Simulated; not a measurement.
**Photoemission of NH2 on graphene in every 14 sites**

Wanted: the XPS lines and the band structure of NH2 on graphene in every 14 sites.

Program: an electronic-structure code. Level of theory: DFT, PBEsol, plane-wave PAW, default files, scalar-relativistic. Results are calculated unless marked as measured.

## 1. The structure

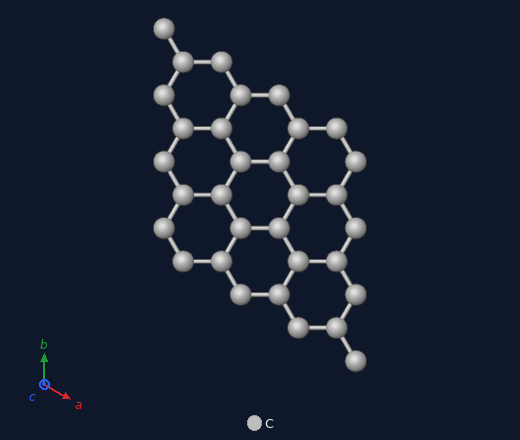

Start, viewed from above; carbon light grey. 4×4×1 cells are drawn.

The cell holds 2 atoms: 2 C. Its edges and angles: a = 2.467 Å, b = 2.467 Å, c = 16.000 Å, α = 90.0°, β = 90.0°, γ = 120.0°. It derives from C. Vacuum lies along c.

## 2. The plain sheet

The plain sheet, as typed and not relaxed, is the reference.

Contents of input.yaml:

```yaml
crystal:
  lattice:
    - [2.467, 0.0, 0.0]
    - [-1.2335, 2.1364846711, 0.0]
    - [0.0, 0.0, 16.0]
  atoms:
    - { symbol: C, position: [0.3333333333, 0.6666666667, 0.5] }
    - { symbol: C, position: [0.6666666667, 0.3333333333, 0.5] }
kpoints:
  mp_grid: { grid: [30, 30, 1] }
  band_path:
    path:
      - [0.3333333333333, 0.3333333333333, 0.0]
      - [0.0, 0.0, 0.0]
      - [0.5, 0.0, 0.0]
      - [0.3333333333333, 0.3333333333333, 0.0]
    npoints: 20
scf:
  occupations: { method: fermi_dirac, width: 0.03 }
  n_extra_bands: 8
hamiltonian:
  xc: pbesol
  pseudopotentials: { kind: paw }
output:
  forces: true
  write_potential: true
  volumetric_format: []
  efg: { contact_densities: true }
  dos:
    projected: true
    de: 0.05
    e_range: [-30, 12]
    method: { smearing: { sigma: 0.1, scheme: gaussian } }
  fatbands: true
```

Launch:

```console
$ dft run input.yaml --threads 8 --pin off --max-ram 12288MiB --backend cpu --events-out ev --progress --plain --runs-dir out
```

Numbers of over 12 decimals in the logs are rounded to 6 here.

What it wrote:

```text
scf.n_extra_bands = 8 over 4 filled bands (N_el = 8.0): the run solves 12 bands
Engine: dft, aarch64-unknown-linux-gnu
Pseudopotentials: kind: paw
Pseudopotential: C, paw, valence charge 4, recommended cutoff 420 eV (normal), C.paw
Functional definition: PBEsol
  exchange = pbesol_x
  correlation = pbesol_c
Crystal: 2 atoms, lattice volume = 84.331 Å³
Basis set: ecut = 420 eV, 1583 PW (Γ), exchange–correlation on 36×36×216 points (8 copies of the dense FFT grid, shifted against one another)
Bands: 12, of which v1, the nominal top of the filled ones, is band 4 counted from 1 (3 counted from 0)
Symmetry: 24 space group operations
Space group: P6/mmm (ITA 191), of the structure as read, at distance tolerance 4.4e-5 Å
k-points: 91 of 900
Non-local potential: C, projectors of the file, l = 0: 2, l = 1: 2, l = 2: 1
PAW form: soft (Blöchl's): semilocal exchange-correlation on the pseudo side does not see the compensation charge
PAW frozen core: C, regenerated for the run's functional, and the local potential with it (the file was generated under x = pbe(κ = 0.804, μ = 0.219515), c = pbe(β = 0.066725))
PAW one-centre angular grid: C, 110 points (default); XC on 64 Gauss nodes
Initial density: superposition of atomic densities (neutral atoms: chi_scale 0, normalization atom), corrected by the library's trained network
Initial wavefunctions: pseudopotential atomic-orbital guess
Functional: x = pbesol(κ = 0.804, μ = 0.123457), c = pbesol(β = 0.046)
SCF iter   1: F=—  HF=-493.371363 eV  |F-HF|=—  |Δ(HF+E_count)|=         —  Δρ=2.01e-3  dr2=1.76e-3  ethr=1.77e-3  ⟨swp⟩=6.1  Hψ=6962  notcnv=0  defer=11
preconditioner: auto → LDOS  [metal: Δε(μ)=0.000 eV  Ē_g=18.218 eV  σ=0.030 eV  W_gap=0.00  n_scr=8 (ndim 8)  ℏωp=11.4 eV  f_vac=0.742  D(μ)=0.07/eV (n_scr^D=2)  β→1.0]
SCF iter   2: F=—  HF=-493.372786 eV  |F-HF|=—  |Δ(HF+E_count)|=   1.42e-3  Δρ=2.47e-4  dr2=3.57e-5  ethr=2.19e-5  ⟨swp⟩=3.3  Hψ=3209  notcnv=0  defer=165
SCF iter   3: F=—  HF=-493.372795 eV  |F-HF|=—  |Δ(HF+E_count)|=   9.41e-6  Δρ=2.71e-5  dr2=2.91e-7  ethr=4.46e-7  ⟨swp⟩=2.7  Hψ=1768  notcnv=0  defer=165
iter 4 did not close the SCF: its close was put off for the readings that it lacked (scf_convergence_deferred on its scf_iter line)
SCF iter   4: F=-493.372796 eV  HF=-493.372796 eV  |F-HF|=4.94e-9  |Δ(HF+E_count)|=   9.58e-7  Δρ=6.46e-6  dr2=3.98e-8  ethr=3.63e-9  ⟨swp⟩=2.0  Hψ=1836  notcnv=0  defer=165
iter 5 did not close the SCF: its close was put off for the readings that it lacked (scf_convergence_deferred on its scf_iter line)
SCF iter   5: F=-493.372796 eV  HF=-493.372796 eV  |F-HF|=1.30e-8  |Δ(HF+E_count)|=   2.42e-9  Δρ=6.45e-7  dr2=1.61e-10  ethr=4.98e-10  ⟨swp⟩=2.3  Hψ=1675  notcnv=0  defer=165
SCF iter   6: F=-493.372796 eV  HF=-493.372796 eV  |F-HF|=1.78e-11  |Δ(HF+E_count)|=   1.30e-8  Δρ=1.01e-7  dr2=3.01e-12  ethr=2.02e-12  ⟨swp⟩=11.4  Hψ=7488  notcnv=0
SCF 1 converged in 6 iterations: F = -493.372796 eV  dr2 = 3.01e-12
  greatest PAW one-centre occupation: 0.670 electrons in one spin orbital (limit 2), on the C atom at site 1 (counted from 0), in its partial waves of l = 0
NSCF: frozen V_eff on 61 k-points
WARN: The output density's exchange-correlation potential varies sharply where the density is thin. Do not read a vacuum level from v_tot or v_xc, or from such a field of the output density. On a cell that repeats whose density bears no net charge and no dipole along the vacuum's axis use v_es (v_loc + v_h of the components); under efield.dipole_correction with no amplitude use v_es + v_field, which holds any externa [...]
SCF converged after 6 iterations
Free energy (F): -493.372796 eV
Harris-Foulkes:  -493.372796 eV  (|F-HF|=1.78e-11)
Internal energy: -493.372611 eV  (E = F + TS)
E sigma→0 (E₀):  -493.372704 eV
Entropy (-TS):   -0.000185 eV (-0.092 meV/atom)
Fermi energy:    -1.970598 eV
--- Per-component energies (eV) ---
  E_band       = -88.754810
  E_kinetic    = 181.054129
  E_local      = -2548.469142  (includes V_loc(G=0)·N_el)
  E_nonlocal   = 54.684162
  E_hartree    = 1177.913570
  E_xc         = -94.979349
  E_vxc        = -118.015112  (∫ρ·V_xc dr)
  E_paw        = -190.906477  (= ΣΔE_a)
  E_vpaw       = -13.835979  (= ΣTr[D̂ρ^β])
  E_aug_tail   = 0.000016  (compensation charges beyond the density's cutoff)
  E_ewald      = 927.288279
  E_core_change = 0.042201  (= ΣΔE_core)
  E_smearing   = -0.000185  (= −TS)
  E_closure    = -0.000000  (closes the sum)
  Σ components = -493.372796   (vs F -493.372796, Δ=0.00e0)
--- Forces (eV/Å), atoms counted from 1 ---
  atom   1  C      0.00000000    -0.00000000     0.00000000
  atom   2  C     -0.00000000     0.00000000     0.00000000
  max |Σ_I F_I| component: 3.70e-17 eV/Å
--- PAW observables at the nuclei: V_zz in 10²¹ V/m², potentials from the cell's mean, atoms counted from 1 ---
  atom   1  C  V_zz =    +2.359576   η = 0.0000   by run symmetry: allowed
            electrostatic potential = -403.492800 V   contact ρ = 859.888922 e/Å³
  atom   2  C  V_zz =    +2.359576   η = 0.0000   by run symmetry: allowed
            electrostatic potential = -403.492800 V   contact ρ = 859.888922 e/Å³
--- Band table (eV; the first three rows and the last of 91) ---
  k-point 0: bands = [-21.4440, -9.6123, -4.9791, -4.9791, 1.4281, 2.2993, 2.7188, 4.3450, ... 4 higher]
  k-point 1: bands = [-21.4178, -9.5808, -5.0880, -5.0373, 1.4636, 2.3353, 2.7551, 4.3807, ... 4 higher]
  k-point 2: bands = [-21.3391, -9.4865, -5.4038, -5.2033, 1.5703, 2.4433, 2.8640, 4.4881, ... 4 higher]
  k-point 90: bands = [-14.5057, -14.5057, -12.5707, -1.9706, -1.9706, 8.5329, 10.9483, 10.9483, ... 4 higher]
```

The job ended after 2.2 s (8 threads of Arm Neoverse N1, shared host; peak memory 0.48 GiB).

In the SCF lines HF is the Harris–Foulkes energy and dr2 the Hartree energy of the density residual, in eV; the loop may stop once dr2 is under the threshold and the program's other checks hold. Hψ counts applications of the Hamiltonian.

This step gave:

```yaml
free_energy: -493.3728 eV
energy_at_zero_smearing: -493.3727 eV
fermi_energy: -1.971 eV
symmetry_operations: 24
zero_of_energy: Fermi level
share_of_occupied_states_in_no_projected_shell: 0.006 of the occupied states in the window
dos_at_the_fermi_level: 0.0423 states/eV/cell
work_function_upper_face: 4.336 eV
work_function_lower_face: 4.336 eV
```

The electronic bands at the labelled points (eV, zero at the Fermi level; # counts the bands kept):

| point | #1 | #2 | #3 | #4 | #5 | #6 |
| --- | --- | --- | --- | --- | --- | --- |
| K | -12.54 | -10.60 | 0.00 | 0.00 | 10.50 | 12.92 |
| Γ | -7.64 | -3.01 | -3.01 | 3.40 | 4.27 | 4.69 |
| M | -13.24 | -6.41 | -2.36 | 1.66 | 7.33 | 11.23 |
| K | -12.54 | -10.60 | 0.00 | 0.00 | 10.50 | 12.92 |

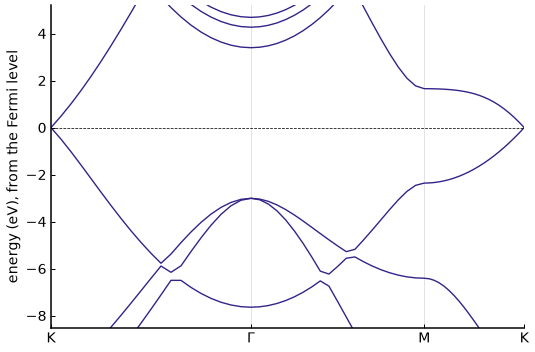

Electronic bands along the path.

Simulated valence spectra by photon energy, shown to 13 eV, since a deeper line would dwarf them at some energies; the 100 % can be that line's tail at the edge; this run's widths, added to any smearing of the DOS itself: Gaussian 0.3 eV, Lorentzian 0.2 eV plus 0.03 an eV of depth. Table of intensity by binding energy, zero at the Fermi level; values in % of the maximum within 13 eV:

| binding energy (eV) | 21.2 eV | 150 eV | 900 eV | 1486.7 eV | 5414.7 eV |
| --- | --- | --- | --- | --- | --- |
| 0 | 3.20 | 3.22 | 1.83 | 1.47 | 1.02 |
| 2 | 39.2 | 34.9 | 14.0 | 9.37 | 3.65 |
| 4 | 64.5 | 59.1 | 26.9 | 19.5 | 10.3 |
| 6 | 90.5 | 89.1 | 51.1 | 41.2 | 29.0 |
| 8 | 49.1 | 62.9 | 58.7 | 54.6 | 49.4 |
| 10 | 33.0 | 56.8 | 68.5 | 66.7 | 64.5 |
| 12 | - | 67.1 | 97.7 | 97.7 | 97.6 |

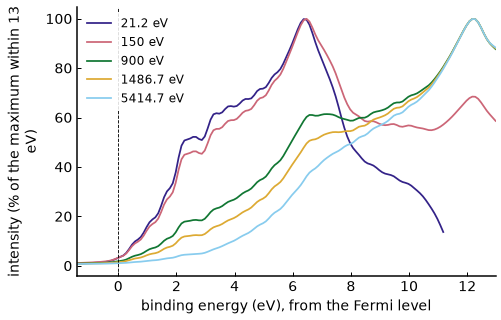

Intensity, plotted against binding energy.

Maxima picked by a test of local sharpness, so broad peaks and shoulders can be missing; peaks within 0.45 eV of a curve's cut are left out. Valence peaks, by row:

```
photon energy (eV)  binding energy (eV)  height (% of the maximum within 13 eV)  main shell  its share (%)
              21.2                  6.4                                     100        C 2p          99.16
              21.2                 2.65                                   52.27        C 2p          99.95
               150                 14.5                                   82.52        C 2s          80.27
               150                 12.2                                   68.53        C 2s          64.46
               150                   10                                   56.82        C 2p           50.5
               150                 9.45                                    57.4        C 2p          54.29
               150                 6.45                                     100        C 2p          86.59
               150                 2.65                                   46.41        C 2p          98.39
               900                18.45                                   151.3        C 2s           98.3
               900                 14.5                                   142.4        C 2s          95.73
               900                 12.2                                     100        C 2s          90.91
               900                 7.15                                   61.39        C 2s          58.41
               900                  6.6                                   61.11        C 2p          51.23
              1487                18.45                                   155.8        C 2s          98.95
              1487                 14.5                                   145.2        C 2s          97.34
              1487                 12.2                                     100        C 2s          94.23
              5415                 18.5                                   161.4        C 2s          99.72
              5415                 14.5                                   148.6        C 2s          99.25
              5415                 12.2                                     100        C 2s          98.33
```

From the Fermi level. Planar mean, electrostatic potential against z:

```
z (Å)  planar mean, electrostatic potential (eV)
    0                                       4.34
    2                                       4.34
    4                                       4.34
    6                                       4.26
    8                                      -28.3
   10                                       4.26
   12                                       4.34
   14                                       4.34
```

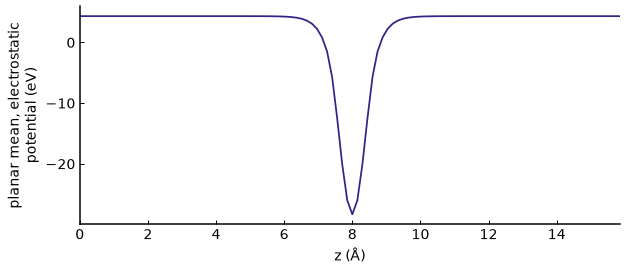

Planar mean, electrostatic potential against z.

Recipe: projected DOS times atomic cross section and asymmetry factor (unpolarised light, 54.7° from the beam), occupied states only, Fermi edge at 300 K, a Lorentzian width of 0.2 eV growing by 0.03 eV per eV of binding energy, and a resolution of 0.3 eV. Each atom is damped by exp[−depth/(λ cos θ)], θ = 30° from the normal, λ from the universal curve. Curves are cut 10 eV under the photon energy, above any shell that the free atom's threshold puts out of reach, or at the lower edge of the window: 11.2 eV at 21.2 eV, 21.2 eV at 150 eV, 21.2 eV at 900 eV, 21.2 eV at 1486.7 eV and 21.2 eV at 5414.7 eV. Matrix elements of the solid and inelastic losses aren't modelled, nor non-dipole terms, which matter above 3 keV.

How the area divides among the shells (%):

| shell | 21.2 eV | 150 eV | 900 eV | 1486.7 eV | 5414.7 eV |
| --- | --- | --- | --- | --- | --- |
| C 2s | 1.5 | 51.3 | 85.3 | 90.5 | 97.2 |
| C 2p | 98.5 | 48.7 | 14.7 | 9.5 | 2.8 |

The DOS is smeared over a finite mesh, so a small value at the Fermi level depends on both. At the Fermi level the DOS is 0.04 states/eV a cell, a small value.

[end of part 1 of 4]

[Logs are printed without paths, hosts, clocks, repeated set-up lines and the standing remarks that a program may print on its own settings, such as how far it seeks lower states.]

[Hosts, paths, dates, database ids (printed as entryN), source tags and the programs' standing remarks are cut or masked in the printed files.]

[Maps of the electrostatic potential energy from the program leave out the sawtooth potential of an applied field or a dipole correction, so their vacuum need not be flat; work functions include it.]
